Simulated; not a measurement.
Run report: CH4AlF, molecular dynamics (part 1 of 4)

CH4AlF, computed with RHF/cc-pVDZ.

It belongs to a series of runs on one base structure; here: dynamics from the last frame of an earlier run. Figures and captions count atoms from 1; the log counts them from 0 in places.

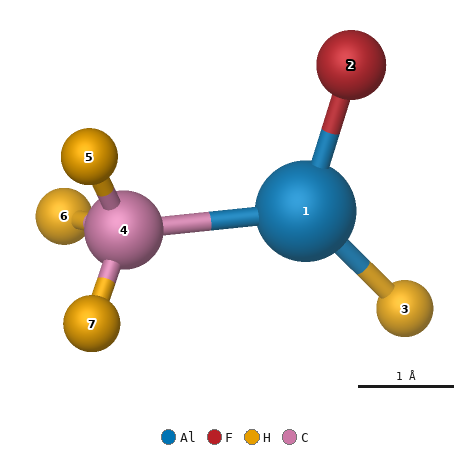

Fig. 1: The starting structure (ball-and-stick view, seen at a tilt; atoms are numbered from 1 in the order of the input). Sticks mark near contacts.

### Input file
```yaml
crystal:
  periodic: [false, false, false]
  atoms:
    - { symbol: Al, position_ang: [0.077285, 0.061485, -0.066096] }
    - { symbol: F, position_ang: [-0.107744, -0.113539, 1.587789] }
    - { symbol: H, position_ang: [1.528827, 0.277026, -0.708537] }
    - { symbol: C, position_ang: [-1.692208, -0.009307, -0.908946] }
    - { symbol: H, position_ang: [-2.455946, -0.465763, -0.233784] }
    - { symbol: H, position_ang: [-2.086522, 1.021792, -1.143529] }
    - { symbol: H, position_ang: [-1.767468, -0.54602, -1.881662] }
basis:
  gaussian: { orbitals: cc-pVDZ }
hamiltonian:
  xc: hf
md:
  timestep: 0.5
  n_steps: 250
  ensemble: nve
  temperature: 300.0
  initial_velocities: maxwell_boltzmann
  seed: 842343
```

Run on 1 thread of AMD EPYC (Zen 3), 64 GiB of memory available, shared host.

Launched with:
```bash
dft run input.yaml --threads 1 --pin off --max-ram 2048MiB --backend cpu --events-out ev --progress --plain --runs-dir out
```

### Log
```
Engine: dft, x86_64-unknown-linux-gnu
Functional definition: HF
  exchange = exact_x
  correlation = 0
705 factors; integrals over basis functions are off by at most 3.7e-4 eV
mean field evaluation 1: about -10381.9460 eV, gradient 3.4e1 eV
mean field evaluation 2: about -10381.9469 eV, gradient 3.4e1 eV
mean field evaluation 4: about -10384.5132 eV, gradient 2.3e0 eV
mean field evaluation 8: about -10384.5371 eV, gradient 2.5e-2 eV
mean field -10384.53711034 eV, -381.6246999130 hartree, gradient 1.8e-5 eV, S^2 0.000000; 0 other end points of the search recorded, 0 dependent functions left out
the calculation of the forces begins
reference -10384.53711034 eV, -381.6246999130 hartree; 16, 16 occupied and 50, 50 virtual orbitals, 705 factors
md step     0: t =     0.00 fs  T =   300.0 K  F+E_penalty+E_count = -10384.53711034 eV  E_kin = 0.193890 eV  conserved = -10384.34322034 eV  (24 SCF iters)
these checks for a lower state are left out or cut short: starts, cluster_reference, orbital_swaps, neighbouring_geometries, increment
705 factors; integrals over basis functions are off by at most 3.7e-4 eV
mean field -10384.55239940 eV, -381.6252617755 hartree, gradient 1.3e-5 eV, S^2 0.000000; 0 other end points of the search recorded, 0 dependent functions left out
the calculation of the forces begins
reference -10384.55239940 eV, -381.6252617755 hartree; 16, 16 occupied and 50, 50 virtual orbitals, 705 factors
md step     1: t =     0.50 fs  T =   323.2 K  F+E_penalty+E_count = -10384.55239940 eV  E_kin = 0.208856 eV  conserved = -10384.34354301 eV  (22 SCF iters)
[... from here on the SCF iterations and repeated set-up lines of each step are left out, up to the last step ...]
md step     2: t =     1.00 fs  T =   331.7 K  F+E_penalty+E_count = -10384.55812968 eV  E_kin = 0.214391 eV  conserved = -10384.34373907 eV  (22 SCF iters)
md step     3: t =     1.50 fs  T =   321.4 K  F+E_penalty+E_count = -10384.55145516 eV  E_kin = 0.207743 eV  conserved = -10384.34371182 eV  (22 SCF iters)
md step     4: t =     2.00 fs  T =   293.4 K  F+E_penalty+E_count = -10384.53303684 eV  E_kin = 0.189605 eV  conserved = -10384.34343186 eV  (22 SCF iters)
md step     5: t =     2.50 fs  T =   254.4 K  F+E_penalty+E_count = -10384.50739621 eV  E_kin = 0.164411 eV  conserved = -10384.34298534 eV  (22 SCF iters)
md step     6: t =     3.00 fs  T =   215.0 K  F+E_penalty+E_count = -10384.48151914 eV  E_kin = 0.138957 eV  conserved = -10384.34256216 eV  (22 SCF iters)
md step     7: t =     3.50 fs  T =   185.1 K  F+E_penalty+E_count = -10384.46195740 eV  E_kin = 0.119599 eV  conserved = -10384.34235822 eV  (22 SCF iters)
md step     8: t =     4.00 fs  T =   169.3 K  F+E_penalty+E_count = -10384.45189733 eV  E_kin = 0.109449 eV  conserved = -10384.34244833 eV  (22 SCF iters)
md step     9: t =     4.50 fs  T =   166.0 K  F+E_penalty+E_count = -10384.45003298 eV  E_kin = 0.107292 eV  conserved = -10384.34274052 eV  (22 SCF iters)
md step    10: t =     5.00 fs  T =   168.4 K  F+E_penalty+E_count = -10384.45190265 eV  E_kin = 0.108849 eV  conserved = -10384.34305362 eV  (22 SCF iters)
md step    11: t =     5.50 fs  T =   169.2 K  F+E_penalty+E_count = -10384.45258302 eV  E_kin = 0.109341 eV  conserved = -10384.34324174 eV  (22 SCF iters)
md step    12: t =     6.00 fs  T =   163.5 K  F+E_penalty+E_count = -10384.44894196 eV  E_kin = 0.105683 eV  conserved = -10384.34325872 eV  (22 SCF iters)
md step    13: t =     6.50 fs  T =   150.6 K  F+E_penalty+E_count = -10384.44044696 eV  E_kin = 0.097306 eV  conserved = -10384.34314068 eV  (22 SCF iters)
md step    14: t =     7.00 fs  T =   132.7 K  F+E_penalty+E_count = -10384.42871348 eV  E_kin = 0.085760 eV  conserved = -10384.34295352 eV  (22 SCF iters)
md step    15: t =     7.50 fs  T =   114.2 K  F+E_penalty+E_count = -10384.41653161 eV  E_kin = 0.073776 eV  conserved = -10384.34275592 eV  (22 SCF iters)
md step    16: t =     8.00 fs  T =    99.6 K  F+E_penalty+E_count = -10384.40693860 eV  E_kin = 0.064349 eV  conserved = -10384.34258984 eV  (22 SCF iters)
md step    17: t =     8.50 fs  T =    92.9 K  F+E_penalty+E_count = -10384.40251584 eV  E_kin = 0.060029 eV  conserved = -10384.34248637 eV  (22 SCF iters)
md step    18: t =     9.00 fs  T =    96.5 K  F+E_penalty+E_count = -10384.40486140 eV  E_kin = 0.062391 eV  conserved = -10384.34247026 eV  (22 SCF iters)
md step    19: t =     9.50 fs  T =   110.8 K  F+E_penalty+E_count = -10384.41418608 eV  E_kin = 0.071629 eV  conserved = -10384.34255720 eV  (22 SCF iters)
md step    20: t =    10.00 fs  T =   133.6 K  F+E_penalty+E_count = -10384.42907723 eV  E_kin = 0.086332 eV  conserved = -10384.34274567 eV  (22 SCF iters)
md step    21: t =    10.50 fs  T =   160.2 K  F+E_penalty+E_count = -10384.44655760 eV  E_kin = 0.103551 eV  conserved = -10384.34300659 eV  (25 SCF iters)
md step    22: t =    11.00 fs  T =   184.6 K  F+E_penalty+E_count = -10384.46258772 eV  E_kin = 0.119311 eV  conserved = -10384.34327697 eV  (22 SCF iters)
md step    23: t =    11.50 fs  T =   200.6 K  F+E_penalty+E_count = -10384.47308877 eV  E_kin = 0.129623 eV  conserved = -10384.34346543 eV  (22 SCF iters)
md step    24: t =    12.00 fs  T =   204.1 K  F+E_penalty+E_count = -10384.47536852 eV  E_kin = 0.131889 eV  conserved = -10384.34347909 eV  (22 SCF iters)
md step    25: t =    12.50 fs  T =   195.3 K  F+E_penalty+E_count = -10384.46950843 eV  E_kin = 0.126235 eV  conserved = -10384.34327312 eV  (22 SCF iters)
md step    26: t =    13.00 fs  T =   179.6 K  F+E_penalty+E_count = -10384.45895395 eV  E_kin = 0.116051 eV  conserved = -10384.34290272 eV  (22 SCF iters)
md step    27: t =    13.50 fs  T =   165.6 K  F+E_penalty+E_count = -10384.44957883 eV  E_kin = 0.107051 eV  conserved = -10384.34252767 eV  (22 SCF iters)
md step    28: t =    14.00 fs  T =   162.3 K  F+E_penalty+E_count = -10384.44722438 eV  E_kin = 0.104889 eV  conserved = -10384.34233508 eV  (22 SCF iters)
md step    29: t =    14.50 fs  T =   174.0 K  F+E_penalty+E_count = -10384.45489532 eV  E_kin = 0.112478 eV  conserved = -10384.34241767 eV  (22 SCF iters)
md step    30: t =    15.00 fs  T =   199.1 K  F+E_penalty+E_count = -10384.47137460 eV  E_kin = 0.128661 eV  conserved = -10384.34271318 eV  (22 SCF iters)
md step    31: t =    15.50 fs  T =   230.6 K  F+E_penalty+E_count = -10384.49212597 eV  E_kin = 0.149064 eV  conserved = -10384.34306186 eV  (22 SCF iters)
md step    32: t =    16.00 fs  T =   260.5 K  F+E_penalty+E_count = -10384.51166992 eV  E_kin = 0.168350 eV  conserved = -10384.34332027 eV  (22 SCF iters)
md step    33: t =    16.50 fs  T =   282.2 K  F+E_penalty+E_count = -10384.52579476 eV  E_kin = 0.182368 eV  conserved = -10384.34342709 eV  (22 SCF iters)
md step    34: t =    17.00 fs  T =   292.7 K  F+E_penalty+E_count = -10384.53259352 eV  E_kin = 0.189201 eV  conserved = -10384.34339300 eV  (22 SCF iters)
md step    35: t =    17.50 fs  T =   292.7 K  F+E_penalty+E_count = -10384.53240151 eV  E_kin = 0.189143 eV  conserved = -10384.34325872 eV  (22 SCF iters)
md step    36: t =    18.00 fs  T =   284.9 K  F+E_penalty+E_count = -10384.52720773 eV  E_kin = 0.184139 eV  conserved = -10384.34306834 eV  (22 SCF iters)
md step    37: t =    18.50 fs  T =   274.0 K  F+E_penalty+E_count = -10384.51995189 eV  E_kin = 0.177087 eV  conserved = -10384.34286516 eV  (22 SCF iters)
md step    38: t =    19.00 fs  T =   264.8 K  F+E_penalty+E_count = -10384.51381402 eV  E_kin = 0.171121 eV  conserved = -10384.34269272 eV  (22 SCF iters)
md step    39: t =    19.50 fs  T =   261.3 K  F+E_penalty+E_count = -10384.51149512 eV  E_kin = 0.168901 eV  conserved = -10384.34259367 eV  (22 SCF iters)
md step    40: t =    20.00 fs  T =   266.0 K  F+E_penalty+E_count = -10384.51453269 eV  E_kin = 0.171932 eV  conserved = -10384.34260093 eV  (22 SCF iters)
md step    41: t =    20.50 fs  T =   278.6 K  F+E_penalty+E_count = -10384.52278656 eV  E_kin = 0.180059 eV  conserved = -10384.34272710 eV  (22 SCF iters)
md step    42: t =    21.00 fs  T =   296.0 K  F+E_penalty+E_count = -10384.53426646 eV  E_kin = 0.191313 eV  conserved = -10384.34295351 eV  (22 SCF iters)
md step    43: t =    21.50 fs  T =   312.9 K  F+E_penalty+E_count = -10384.54546212 eV  E_kin = 0.202238 eV  conserved = -10384.34322431 eV  (22 SCF iters)
md step    44: t =    22.00 fs  T =   323.1 K  F+E_penalty+E_count = -10384.55225726 eV  E_kin = 0.208807 eV  conserved = -10384.34344998 eV  (25 SCF iters)
md step    45: t =    22.50 fs  T =   321.5 K  F+E_penalty+E_count = -10384.55133954 eV  E_kin = 0.207809 eV  conserved = -10384.34353028 eV  (22 SCF iters)
md step    46: t =    23.00 fs  T =   306.9 K  F+E_penalty+E_count = -10384.54172153 eV  E_kin = 0.198321 eV  conserved = -10384.34340032 eV  (22 SCF iters)
md step    47: t =    23.50 fs  T =   282.5 K  F+E_penalty+E_count = -10384.52565979 eV  E_kin = 0.182575 eV  conserved = -10384.34308437 eV  (22 SCF iters)
md step    48: t =    24.00 fs  T =   256.0 K  F+E_penalty+E_count = -10384.50819232 eV  E_kin = 0.165477 eV  conserved = -10384.34271498 eV  (22 SCF iters)
md step    49: t =    24.50 fs  T =   236.1 K  F+E_penalty+E_count = -10384.49507396 eV  E_kin = 0.152598 eV  conserved = -10384.34247600 eV  (22 SCF iters)
md step    50: t =    25.00 fs  T =   228.3 K  F+E_penalty+E_count = -10384.49000474 eV  E_kin = 0.147518 eV  conserved = -10384.34248666 eV  (22 SCF iters)
md step    51: t =    25.50 fs  T =   232.3 K  F+E_penalty+E_count = -10384.49284320 eV  E_kin = 0.150122 eV  conserved = -10384.34272135 eV  (22 SCF iters)
md step    52: t =    26.00 fs  T =   242.8 K  F+E_penalty+E_count = -10384.49996559 eV  E_kin = 0.156927 eV  conserved = -10384.34303880 eV  (22 SCF iters)
md step    53: t =    26.50 fs  T =   252.3 K  F+E_penalty+E_count = -10384.50636054 eV  E_kin = 0.163073 eV  conserved = -10384.34328798 eV  (22 SCF iters)
md step    54: t =    27.00 fs  T =   254.6 K  F+E_penalty+E_count = -10384.50794300 eV  E_kin = 0.164554 eV  conserved = -10384.34338857 eV  (22 SCF iters)
md step    55: t =    27.50 fs  T =   246.8 K  F+E_penalty+E_count = -10384.50287322 eV  E_kin = 0.159535 eV  conserved = -10384.34333791 eV  (22 SCF iters)
md step    56: t =    28.00 fs  T =   229.8 K  F+E_penalty+E_count = -10384.49170007 eV  E_kin = 0.148525 eV  conserved = -10384.34317555 eV  (22 SCF iters)
md step    57: t =    28.50 fs  T =   207.1 K  F+E_penalty+E_count = -10384.47680146 eV  E_kin = 0.133849 eV  conserved = -10384.34295270 eV  (22 SCF iters)
md step    58: t =    29.00 fs  T =   183.9 K  F+E_penalty+E_count = -10384.46158189 eV  E_kin = 0.118861 eV  conserved = -10384.34272120 eV  (22 SCF iters)
md step    59: t =    29.50 fs  T =   165.7 K  F+E_penalty+E_count = -10384.44962607 eV  E_kin = 0.107094 eV  conserved = -10384.34253215 eV  (22 SCF iters)
md step    60: t =    30.00 fs  T =   156.9 K  F+E_penalty+E_count = -10384.44386617 eV  E_kin = 0.101435 eV  conserved = -10384.34243151 eV  (22 SCF iters)
md step    61: t =    30.50 fs  T =   160.0 K  F+E_penalty+E_count = -10384.44584239 eV  E_kin = 0.103390 eV  conserved = -10384.34245190 eV  (22 SCF iters)
md step    62: t =    31.00 fs  T =   174.2 K  F+E_penalty+E_count = -10384.45519559 eV  E_kin = 0.112594 eV  conserved = -10384.34260159 eV  (22 SCF iters)
md step    63: t =    31.50 fs  T =   196.0 K  F+E_penalty+E_count = -10384.46955966 eV  E_kin = 0.126704 eV  conserved = -10384.34285534 eV  (22 SCF iters)
md step    64: t =    32.00 fs  T =   219.5 K  F+E_penalty+E_count = -10384.48499426 eV  E_kin = 0.141845 eV  conserved = -10384.34314965 eV  (22 SCF iters)
md step    65: t =    32.50 fs  T =   237.7 K  F+E_penalty+E_count = -10384.49701356 eV  E_kin = 0.153624 eV  conserved = -10384.34338917 eV  (22 SCF iters)
md step    66: t =    33.00 fs  T =   245.4 K  F+E_penalty+E_count = -10384.50207987 eV  E_kin = 0.158607 eV  conserved = -10384.34347327 eV  (22 SCF iters)
md step    67: t =    33.50 fs  T =   241.0 K  F+E_penalty+E_count = -10384.49912361 eV  E_kin = 0.155779 eV  conserved = -10384.34334510 eV  (25 SCF iters)
md step    68: t =    34.00 fs  T =   227.9 K  F+E_penalty+E_count = -10384.49033951 eV  E_kin = 0.147297 eV  conserved = -10384.34304247 eV  (22 SCF iters)
md step    69: t =    34.50 fs  T =   213.2 K  F+E_penalty+E_count = -10384.48052838 eV  E_kin = 0.137823 eV  conserved = -10384.34270530 eV  (22 SCF iters)
md step    70: t =    35.00 fs  T =   204.9 K  F+E_penalty+E_count = -10384.47494328 eV  E_kin = 0.132440 eV  conserved = -10384.34250373 eV  (22 SCF iters)
md step    71: t =    35.50 fs  T =   207.7 K  F+E_penalty+E_count = -10384.47673583 eV  E_kin = 0.134212 eV  conserved = -10384.34252412 eV  (22 SCF iters)
md step    72: t =    36.00 fs  T =   221.2 K  F+E_penalty+E_count = -10384.48565146 eV  E_kin = 0.142936 eV  conserved = -10384.34271502 eV  (22 SCF iters)
md step    73: t =    36.50 fs  T =   241.1 K  F+E_penalty+E_count = -10384.49875214 eV  E_kin = 0.155807 eV  conserved = -10384.34294540 eV  (22 SCF iters)
md step    74: t =    37.00 fs  T =   261.9 K  F+E_penalty+E_count = -10384.51235435 eV  E_kin = 0.169245 eV  conserved = -10384.34310904 eV  (22 SCF iters)
md step    75: t =    37.50 fs  T =   279.3 K  F+E_penalty+E_count = -10384.52368467 eV  E_kin = 0.180510 eV  conserved = -10384.34317442 eV  (22 SCF iters)
md step    76: t =    38.00 fs  T =   291.4 K  F+E_penalty+E_count = -10384.53147678 eV  E_kin = 0.188316 eV  conserved = -10384.34316063 eV  (22 SCF iters)
md step    77: t =    38.50 fs  T =   298.1 K  F+E_penalty+E_count = -10384.53578318 eV  E_kin = 0.192689 eV  conserved = -10384.34309392 eV  (22 SCF iters)
md step    78: t =    39.00 fs  T =   301.1 K  F+E_penalty+E_count = -10384.53759778 eV  E_kin = 0.194606 eV  conserved = -10384.34299202 eV  (22 SCF iters)
md step    79: t =    39.50 fs  T =   302.8 K  F+E_penalty+E_count = -10384.53854479 eV  E_kin = 0.195671 eV  conserved = -10384.34287368 eV  (22 SCF iters)
md step    80: t =    40.00 fs  T =   306.0 K  F+E_penalty+E_count = -10384.54053624 eV  E_kin = 0.197768 eV  conserved = -10384.34276850 eV  (22 SCF iters)
md step    81: t =    40.50 fs  T =   313.4 K  F+E_penalty+E_count = -10384.54527421 eV  E_kin = 0.202560 eV  conserved = -10384.34271393 eV  (22 SCF iters)
md step    82: t =    41.00 fs  T =   326.3 K  F+E_penalty+E_count = -10384.55364868 eV  E_kin = 0.210906 eV  conserved = -10384.34274268 eV  (22 SCF iters)
md step    83: t =    41.50 fs  T =   344.1 K  F+E_penalty+E_count = -10384.56522816 eV  E_kin = 0.222360 eV  conserved = -10384.34286789 eV  (22 SCF iters)
md step    84: t =    42.00 fs  T =   363.6 K  F+E_penalty+E_count = -10384.57807084 eV  E_kin = 0.234999 eV  conserved = -10384.34307212 eV  (22 SCF iters)
md step    85: t =    42.50 fs  T =   380.2 K  F+E_penalty+E_count = -10384.58902135 eV  E_kin = 0.245717 eV  conserved = -10384.34330410 eV  (22 SCF iters)
md step    86: t =    43.00 fs  T =   388.4 K  F+E_penalty+E_count = -10384.59453264 eV  E_kin = 0.251046 eV  conserved = -10384.34348705 eV  (22 SCF iters)
md step    87: t =    43.50 fs  T =   384.2 K  F+E_penalty+E_count = -10384.59186276 eV  E_kin = 0.248319 eV  conserved = -10384.34354348 eV  (21 SCF iters)
md step    88: t =    44.00 fs  T =   366.4 K  F+E_penalty+E_count = -10384.58024870 eV  E_kin = 0.236815 eV  conserved = -10384.34343405 eV  (22 SCF iters)
md step    89: t =    44.50 fs  T =   337.7 K  F+E_penalty+E_count = -10384.56147008 eV  E_kin = 0.218279 eV  conserved = -10384.34319070 eV  (22 SCF iters)
md step    90: t =    45.00 fs  T =   303.9 K  F+E_penalty+E_count = -10384.53932985 eV  E_kin = 0.196417 eV  conserved = -10384.34291289 eV  (25 SCF iters)
md step    91: t =    45.50 fs  T =   271.4 K  F+E_penalty+E_count = -10384.51814570 eV  E_kin = 0.175434 eV  conserved = -10384.34271147 eV  (22 SCF iters)
md step    92: t =    46.00 fs  T =   245.2 K  F+E_penalty+E_count = -10384.50108233 eV  E_kin = 0.158444 eV  conserved = -10384.34263880 eV  (22 SCF iters)
md step    93: t =    46.50 fs  T =   226.9 K  F+E_penalty+E_count = -10384.48933562 eV  E_kin = 0.146667 eV  conserved = -10384.34266883 eV  (22 SCF iters)
md step    94: t =    47.00 fs  T =   216.2 K  F+E_penalty+E_count = -10384.48246425 eV  E_kin = 0.139721 eV  conserved = -10384.34274298 eV  (21 SCF iters)
md step    95: t =    47.50 fs  T =   211.1 K  F+E_penalty+E_count = -10384.47923076 eV  E_kin = 0.136404 eV  conserved = -10384.34282647 eV  (22 SCF iters)
md step    96: t =    48.00 fs  T =   209.3 K  F+E_penalty+E_count = -10384.47816353 eV  E_kin = 0.135250 eV  conserved = -10384.34291401 eV  (22 SCF iters)
md step    97: t =    48.50 fs  T =   208.5 K  F+E_penalty+E_count = -10384.47772133 eV  E_kin = 0.134724 eV  conserved = -10384.34299723 eV  (22 SCF iters)
md step    98: t =    49.00 fs  T =   206.5 K  F+E_penalty+E_count = -10384.47648110 eV  E_kin = 0.133435 eV  conserved = -10384.34304645 eV  (22 SCF iters)
md step    99: t =    49.50 fs  T =   202.0 K  F+E_penalty+E_count = -10384.47359555 eV  E_kin = 0.130567 eV  conserved = -10384.34302878 eV  (22 SCF iters)
md step   100: t =    50.00 fs  T =   195.5 K  F+E_penalty+E_count = -10384.46927358 eV  E_kin = 0.126336 eV  conserved = -10384.34293781 eV  (22 SCF iters)
md step   101: t =    50.50 fs  T =   188.9 K  F+E_penalty+E_count = -10384.46486686 eV  E_kin = 0.122063 eV  conserved = -10384.34280346 eV  (22 SCF iters)
md step   102: t =    51.00 fs  T =   185.3 K  F+E_penalty+E_count = -10384.46240837 eV  E_kin = 0.119730 eV  conserved = -10384.34267882 eV  (22 SCF iters)
md step   103: t =    51.50 fs  T =   187.5 K  F+E_penalty+E_count = -10384.46379264 eV  E_kin = 0.121175 eV  conserved = -10384.34261733 eV  (22 SCF iters)
md step   104: t =    52.00 fs  T =   197.0 K  F+E_penalty+E_count = -10384.46994363 eV  E_kin = 0.127290 eV  conserved = -10384.34265358 eV  (22 SCF iters)
md step   105: t =    52.50 fs  T =   212.7 K  F+E_penalty+E_count = -10384.48027411 eV  E_kin = 0.137482 eV  conserved = -10384.34279224 eV  (22 SCF iters)
md step   106: t =    53.00 fs  T =   231.5 K  F+E_penalty+E_count = -10384.49261846 eV  E_kin = 0.149614 eV  conserved = -10384.34300426 eV  (22 SCF iters)
md step   107: t =    53.50 fs  T =   248.3 K  F+E_penalty+E_count = -10384.50370095 eV  E_kin = 0.160471 eV  conserved = -10384.34322998 eV  (22 SCF iters)
md step   108: t =    54.00 fs  T =   257.9 K  F+E_penalty+E_count = -10384.51007951 eV  E_kin = 0.166687 eV  conserved = -10384.34339260 eV  (22 SCF iters)
md step   109: t =    54.50 fs  T =   256.7 K  F+E_penalty+E_count = -10384.50934174 eV  E_kin = 0.165918 eV  conserved = -10384.34342379 eV  (22 SCF iters)
md step   110: t =    55.00 fs  T =   244.2 K  F+E_penalty+E_count = -10384.50114235 eV  E_kin = 0.157845 eV  conserved = -10384.34329743 eV  (22 SCF iters)
md step   111: t =    55.50 fs  T =   223.6 K  F+E_penalty+E_count = -10384.48757598 eV  E_kin = 0.144524 eV  conserved = -10384.34305155 eV  (22 SCF iters)
md step   112: t =    56.00 fs  T =   200.8 K  F+E_penalty+E_count = -10384.47257302 eV  E_kin = 0.129796 eV  conserved = -10384.34277668 eV  (22 SCF iters)
md step   113: t =    56.50 fs  T =   182.5 K  F+E_penalty+E_count = -10384.46050436 eV  E_kin = 0.117933 eV  conserved = -10384.34257135 eV  (25 SCF iters)
md step   114: t =    57.00 fs  T =   173.5 K  F+E_penalty+E_count = -10384.45465359 eV  E_kin = 0.112156 eV  conserved = -10384.34249735 eV  (22 SCF iters)
md step   115: t =    57.50 fs  T =   175.9 K  F+E_penalty+E_count = -10384.45622388 eV  E_kin = 0.113658 eV  conserved = -10384.34256604 eV  (22 SCF iters)
md step   116: t =    58.00 fs  T =   187.8 K  F+E_penalty+E_count = -10384.46412329 eV  E_kin = 0.121375 eV  conserved = -10384.34274794 eV  (22 SCF iters)
md step   117: t =    58.50 fs  T =   204.9 K  F+E_penalty+E_count = -10384.47542208 eV  E_kin = 0.132440 eV  conserved = -10384.34298247 eV  (22 SCF iters)
md step   118: t =    59.00 fs  T =   221.5 K  F+E_penalty+E_count = -10384.48632812 eV  E_kin = 0.143140 eV  conserved = -10384.34318773 eV  (22 SCF iters)
md step   119: t =    59.50 fs  T =   232.4 K  F+E_penalty+E_count = -10384.49348647 eV  E_kin = 0.150200 eV  conserved = -10384.34328696 eV  (22 SCF iters)
md step   120: t =    60.00 fs  T =   235.1 K  F+E_penalty+E_count = -10384.49518831 eV  E_kin = 0.151946 eV  conserved = -10384.34324202 eV  (22 SCF iters)
md step   121: t =    60.50 fs  T =   230.4 K  F+E_penalty+E_count = -10384.49197796 eV  E_kin = 0.148907 eV  conserved = -10384.34307093 eV  (22 SCF iters)
```

The run behind this (7 atoms in its input) took 5.5 min (wall time) on one thread of AMD EPYC 7R43 (Zen 3). The machine was shared, so the time is rough. The program was a development build.
